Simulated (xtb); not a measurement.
C₂H₅FOSi: geometry relaxation (part 1 of 3)

C₂H₅FOSi, SMILES C=CO[SiH2]F, computed with GFN2-xTB (xtb 6.7.1).

The geometry: force field.

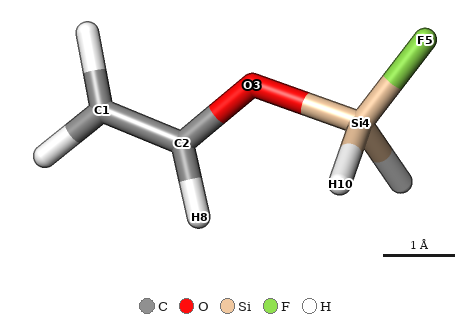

The starting structure (stick view, seen at a tilt; atoms are numbered from 1 in the order of the input). Bond lengths as drawn: C–C 1.29 Å, C–H 1.07 to 1.12 Å, C–O 1.34 Å, F–Si 1.53 Å, H–Si 1.46 to 1.50 Å and O–Si 1.74 Å.

### The input (coord)
```
$coord
     -3.421160176022      0.884013881100      1.683179059204  c
     -1.646518372386     -0.073132401023      0.326166729110  c
      0.726410722306      0.814471959714      0.486793449704  o
      3.256565030568     -0.467329270620     -1.159913895295  si
      5.706972896370      0.940894637451     -0.554445644965  f
     -3.157921326862      2.570594447328      2.927374739658  h
     -5.381940002934      0.272498507171      1.517450078074  h
     -1.891237905525     -1.604944397645     -0.959036008248  h
      2.583066639751     -0.234326039454     -3.819136497869  h
      3.382798735693     -3.199684274216     -0.442762831000  h
$end
```

Machine: 1 thread of Intel Xeon (Sapphire Rapids), 192 GiB of memory available, shared host.

Command:
```bash
xtb -c 0 --uhf 0 --gfn 2 --opt --json -P 1 -- coord | tee out.txt
```

### What the program printed
```
* xtb version 6.7.1
   ID    Z sym.   atoms
    1    6 c      1, 2
    2    8 o      3
    3   14 si     4
    4    9 f      5
    5    1 h      6-10

           -------------------------------------------------
          |                Calculation Setup                |
           -------------------------------------------------

          program call               : xtb -c 0 --uhf 0 --gfn 2 --opt --json -P 1 -- coord
          coordinate file            : coord
          omp threads                :                     1

           -------------------------------------------------
          |                 G F N 2 - x T B                 |
           -------------------------------------------------

      * Hamiltonian:
        H0-scaling (s, p, d)           1.850000    2.230000    2.230000
        zeta-weighting                 0.500000
      * Dispersion:
        s8                             2.700000
        a1                             0.520000
        a2                             5.000000
        s9                             5.000000
      * Repulsion:
        kExp                           1.500000    1.000000
        rExp                           1.000000
      * Coulomb:
        alpha                          2.000000
        third order                    shell-resolved
        anisotropic                    true
        a3                             3.000000
        a5                             4.000000
        cn-shift                       1.200000
        cn-exp                         4.000000
        max-rad                        5.000000

          ...................................................
          :                      SETUP                      :
          :.................................................:
          :  # basis functions                  31          :
          :  # atomic orbitals                  30          :
          :  # shells                           16          :
          :  # electrons                        30          :
          :  max. iterations                   250          :
          :  Hamiltonian                  GFN2-xTB          :
          :  restarted?                      false          :
          :  GBSA solvation                  false          :
          :  PC potential                    false          :
          :  electronic temp.          300.0000000     K    :
          :  accuracy                    1.0000000          :
          :  -> integral cutoff          0.2500000E+02      :
          :  -> integral neglect         0.1000000E-07      :
          :  -> SCF convergence          0.1000000E-05 Eh   :
          :  -> wf. convergence          0.1000000E-03 e    :
          :  Broyden damping             0.4000000          :
          :  net charge                          0          :
          :  unpaired electrons                  0          :
          ...................................................

 iter      E             dE          RMSdq      gap      omega  full diag
   1    -17.5210781 -0.175211E+02  0.735E+00    5.82       0.0  T
   2    -17.5926690 -0.715909E-01  0.412E+00    5.43       1.0  T
   3    -17.5887423  0.392670E-02  0.266E+00    5.54       1.0  T
   4    -17.6031651 -0.144228E-01  0.154E+00    5.40       1.0  T
   5    -17.6032496 -0.845096E-04  0.454E-01    5.43       1.0  T
   6    -17.6040605 -0.810887E-03  0.192E-01    5.42       1.0  T
   7    -17.6041065 -0.460388E-04  0.840E-02    5.41       1.0  T
   8    -17.6041159 -0.941284E-05  0.279E-02    5.42       1.1  T
   9    -17.6041185 -0.257090E-05  0.774E-03    5.41       4.1  T
  10    -17.6041185 -0.180570E-07  0.359E-03    5.41       8.8  T
  11    -17.6041185 -0.154696E-07  0.737E-04    5.41      42.9  T
  12    -17.6041185 -0.312757E-08  0.323E-04    5.41      97.8  T

   *** convergence criteria satisfied after 12 iterations ***

         #    Occupation            Energy/Eh            Energy/eV
      -------------------------------------------------------------
         1        2.0000           -0.8811179             -23.9764
       ...           ...                  ...                  ...
         9        2.0000           -0.5221781             -14.2092
        10        2.0000           -0.5188340             -14.1182
        11        2.0000           -0.5003356             -13.6148
        12        2.0000           -0.4570609             -12.4373
        13        2.0000           -0.4440952             -12.0844
        14        2.0000           -0.4398218             -11.9682
        15        2.0000           -0.3960225             -10.7763 (HOMO)
        16                         -0.1970459              -5.3619 (LUMO)
        17                         -0.1934555              -5.2642
        18                         -0.1629486              -4.4341
        19                         -0.1288959              -3.5074
        20                         -0.0332941              -0.9060
       ...                                ...                  ...
        30                          1.0574265              28.7740
      -------------------------------------------------------------
                  HL-Gap            0.1989766 Eh            5.4144 eV
             Fermi-level           -0.2965342 Eh           -8.0691 eV

 SCC (total)                   0 d,  0 h,  0 min,  0.006 sec
 SCC setup                      ...        0 min,  0.000 sec (  1.604%)
 Dispersion                     ...        0 min,  0.000 sec (  2.467%)
 classical contributions        ...        0 min,  0.000 sec (  0.422%)
 integral evaluation            ...        0 min,  0.001 sec ( 14.794%)
 iterations                     ...        0 min,  0.003 sec ( 50.505%)
 molecular gradient             ...        0 min,  0.002 sec ( 28.599%)
 printout                       ...        0 min,  0.000 sec (  1.454%)

         :::::::::::::::::::::::::::::::::::::::::::::::::::::
         ::                     SUMMARY                     ::
         :::::::::::::::::::::::::::::::::::::::::::::::::::::
         :: total energy             -17.430750017604 Eh    ::
         :: gradient norm              0.138983096562 Eh/a0 ::
         :: HOMO-LUMO gap              5.414427705475 eV    ::
         ::.................................................::
         :: SCC energy               -17.604117865567 Eh    ::
         :: -> isotropic ES            0.043447149410 Eh    ::
         :: -> anisotropic ES          0.000716710859 Eh    ::
         :: -> anisotropic XC          0.002251602142 Eh    ::
         :: -> dispersion             -0.005176261561 Eh    ::
         :: repulsion energy           0.173367847963 Eh    ::
         :: add. restraining           0.000000000000 Eh    ::
         :: total charge               0.000000000000 e     ::
         :::::::::::::::::::::::::::::::::::::::::::::::::::::

      -----------------------------------------------------------
     |                   =====================                   |
     |                        A N C O P T                        |
     |                   =====================                   |
     |               Approximate Normal Coordinate               |
     |                Rational Function Optimizer                |
      -----------------------------------------------------------
      -----------------------------------------------------------
     |                   =====================                   |
     |                        A N C O P T                        |
     |                   =====================                   |
     |               Approximate Normal Coordinate               |
     |                Rational Function Optimizer                |
      -----------------------------------------------------------

          ...................................................
          :                      SETUP                      :
          :.................................................:
          :   optimization level            normal          :
          :   max. optcycles                   200          :
          :   ANC micro-cycles                  20          :
          :   degrees of freedom                24          :
          :.................................................:
          :   RF solver                   davidson          :
          :   write xtbopt.log                true          :
          :   linear?                        false          :
          :   energy convergence         0.5000000E-05 Eh   :
          :   grad. convergence          0.1000000E-02 Eh/α :
          :   maxmium RF displ.          1.0000000          :
          :   Hlow (freq-cutoff)         0.1000000E-01      :
          :   Hmax (freq-cutoff)         5.0000000          :
          :   S6 in model hess.         20.0000000          :
          ...................................................

generating ANC from exact Hessian ...
Using Lindh-Hessian (1995)
 Shifting diagonal of input Hessian by    6.8886107501953406E-003
 Lowest  eigenvalues of input Hessian
    0.000000    0.000000    0.000000    0.000000    0.000000    0.000000
    0.010000    0.014499    0.018614    0.027305    0.029406    0.044281
    0.050849    0.085486    0.092046    0.094887    0.114551    0.133906
 Highest eigenvalues
    0.819495    1.074277    1.310508    1.808890    2.130092    2.218277

........................................................................
.............................. CYCLE    1 ..............................
........................................................................

 iter      E             dE          RMSdq      gap      omega  full diag
   1    -17.6041185 -0.176041E+02  0.163E-04    5.41       0.0  T
   2    -17.6041185 -0.969536E-10  0.581E-05    5.41     544.4  T
   3    -17.6041185 -0.171489E-10  0.291E-05    5.41    1088.3  T
     SCC iter.                  ...        0 min,  0.001 sec
     gradient                   ...        0 min,  0.002 sec
 * total energy  :   -17.4307500 Eh     change       -0.5037641E-09 Eh
   gradient norm :     0.1389832 Eh/α   predicted     0.0000000E+00 (-100.00%)
   displ. norm   :     0.2089612 α      lambda       -0.1479092E-01
   maximum displ.:     0.0961830 α      in ANC's #9, #3, #4, ...

........................................................................
.............................. CYCLE    2 ..............................
........................................................................

 iter      E             dE          RMSdq      gap      omega  full diag
   1    -17.6053109 -0.176053E+02  0.775E-01    5.16       0.0  T
   2    -17.6054744 -0.163572E-03  0.435E-01    5.18       1.0  T
   3    -17.6054682  0.627642E-05  0.164E-01    5.17       1.0  T
   4    -17.6054366  0.315767E-04  0.842E-02    5.18       1.0  T
   5    -17.6054915 -0.549345E-04  0.158E-02    5.17       2.0  T
   6    -17.6054917 -0.141192E-06  0.101E-02    5.17       3.1  T
   7    -17.6054917 -0.189712E-07  0.366E-03    5.17       8.6  T
   8    -17.6054917 -0.223766E-07  0.127E-03    5.17      24.9  T
   9    -17.6054917 -0.200698E-08  0.285E-04    5.17     111.0  T
  10    -17.6054917 -0.276259E-10  0.514E-05    5.17     615.7  T
     SCC iter.                  ...        0 min,  0.002 sec
     gradient                   ...        0 min,  0.002 sec
 * total energy  :   -17.4413457 Eh     change       -0.1059564E-01 Eh
   gradient norm :     0.0683272 Eh/α   predicted    -0.7718380E-02 ( -27.16%)
   displ. norm   :     0.2931338 α      lambda       -0.8808687E-02
   maximum displ.:     0.1962924 α      in ANC's #3, #9, #16, ...

........................................................................
.............................. CYCLE    3 ..............................
........................................................................

 iter      E             dE          RMSdq      gap      omega  full diag
   1    -17.6110926 -0.176111E+02  0.966E-01    5.05       0.0  T
   2    -17.6113808 -0.288226E-03  0.534E-01    5.07       1.0  T
   3    -17.6113834 -0.261119E-05  0.222E-01    5.06       1.0  T
   4    -17.6113026  0.808333E-04  0.114E-01    5.07       1.0  T
   5    -17.6114087 -0.106121E-03  0.216E-02    5.06       1.5  T
   6    -17.6114089 -0.162481E-06  0.127E-02    5.06       2.5  T
   7    -17.6114089  0.103914E-07  0.540E-03    5.06       5.9  T
   8    -17.6114089 -0.537394E-07  0.111E-03    5.06      28.6  T
   9    -17.6114089 -0.703590E-09  0.275E-04    5.06     114.9  T
  10    -17.6114089 -0.440927E-10  0.674E-05    5.06     469.4  T
     SCC iter.                  ...        0 min,  0.002 sec
     gradient                   ...        0 min,  0.002 sec
 * total energy  :   -17.4460656 Eh     change       -0.4719955E-02 Eh
   gradient norm :     0.0247068 Eh/α   predicted    -0.4782800E-02 (   1.33%)
   displ. norm   :     0.2117849 α      lambda       -0.1483829E-02
   maximum displ.:     0.1849805 α      in ANC's #3, #6, #9, ...

........................................................................
.............................. CYCLE    4 ..............................
........................................................................
```

Run time: the xtb run behind this (10 atoms in its input) took 0.1 s of wall time on one thread of Intel Xeon Platinum 8488C (Sapphire Rapids). The machine was shared with other jobs.
